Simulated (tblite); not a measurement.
**Run report: C6H4F3O, frequency calculation**

The run: frequency calculation of C6H4F3O, multiplicity 2. Method and program: GFN2-xTB harmonic vibrations, gas phase (tblite 0.8.0).

It belongs to a series of runs on one base structure; here: H removed from sp2 C.

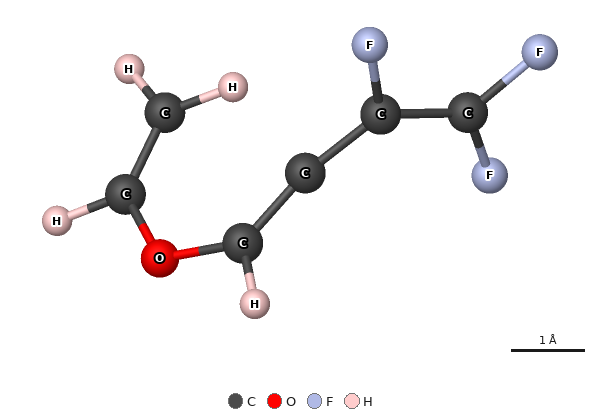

Figure 1. The structure (ball-and-stick view, seen at a tilt). Bond lengths as drawn: C–C 1.30 to 1.38 Å, C–F 1.32 to 1.36 Å, C–H 1.07 to 1.09 Å and C–O 1.35 to 1.36 Å.

Input:
```
{"job": {"kind": "ir", "xc": "GFN2-xTB", "basis": "xTB"}, "charge": 0, "multiplicity": 2}
C      1.376169     0.927831     1.602310
C      1.547265    -0.292734     2.076635
O      0.998056    -1.457384     1.633766
C      0.188463    -1.507935     0.560107
C     -0.255831    -0.560195    -0.214089
C     -0.840510     0.081578    -1.248680
F     -0.142226     0.232559    -2.405860
C     -2.068208     0.706206    -1.218977
F     -2.874754     0.654473    -0.163332
F     -2.611138     1.375406    -2.223871
H      1.877352     1.761904     2.055605
H      0.738448     1.129942     0.759294
H      2.184187    -0.508235     2.924604
H     -0.117951    -2.543889     0.400373
```

The first line tells a small driver script what to run in tblite; the rest is the geometry in Å.

Launch command:
```bash
OMP_NUM_THREADS=1 python <driver script> task.json out
```

The program's output:
```
mode    cm-1     km/mol
  1      43.4      0.21
  2      62.8      0.31
  3      68.0      0.42
  4     121.9      0.47
  5     133.7      0.66
  6     197.0      3.43
  7     230.1      5.08
  8     269.9      8.22
  9     324.9     17.63
 10     350.1      8.37
 11     383.7      0.23
 12     447.5      4.13
 13     491.7      1.74
 14     514.8      5.81
 15     644.5      4.47
 16     652.9      1.35
 17     755.9     13.31
 18     774.8      2.03
 19     837.6     13.89
 20     909.5    144.04
 21     969.2     17.75
 22     999.9    179.04
 23    1047.2    118.21
 24    1105.1    151.67
 25    1229.2    216.64
 26    1238.9     42.43
 27    1275.0      4.65
 28    1343.3     36.05
 29    1363.3      3.27
 30    1519.3    287.95
 31    1694.5     94.51
 32    1875.5    116.46
 33    2915.1      1.06
 34    3064.1      6.32
 35    3114.9     33.42
 36    3161.8     20.88
```

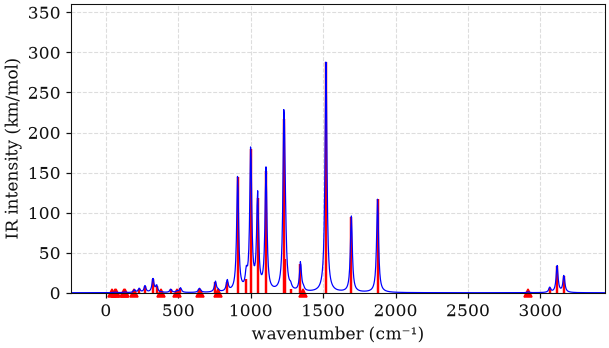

Figure 2. Harmonic infrared spectrum, unscaled: sticks (degenerate modes added up, dark ones marked on the axis) with a Lorentzian envelope of 16 cm⁻¹ full width, scaled to the tallest stick. 36 modes from 43 to 3162 cm⁻¹, none imaginary. The strongest line is at 1519 cm⁻¹ (288 km/mol).

Summary:

```json
{"quantity": "outcome", "value": "converged"}
{"quantity": "total energy", "value": "−897.6836 eV"}
{"quantity": "zero-point energy", "value": "51.6520 kcal/mol"}
{"quantity": "hardware", "value": "1 CPU thread, shared host"}
{"quantity": "peak memory", "value": "0.18 GiB"}
```

The GFN2-xTB harmonic vibrations run behind this (14 atoms in its input) needed 0.37 s of wall time on one thread of Arm Neoverse V2. The machine was shared with other jobs, which can slow a run.
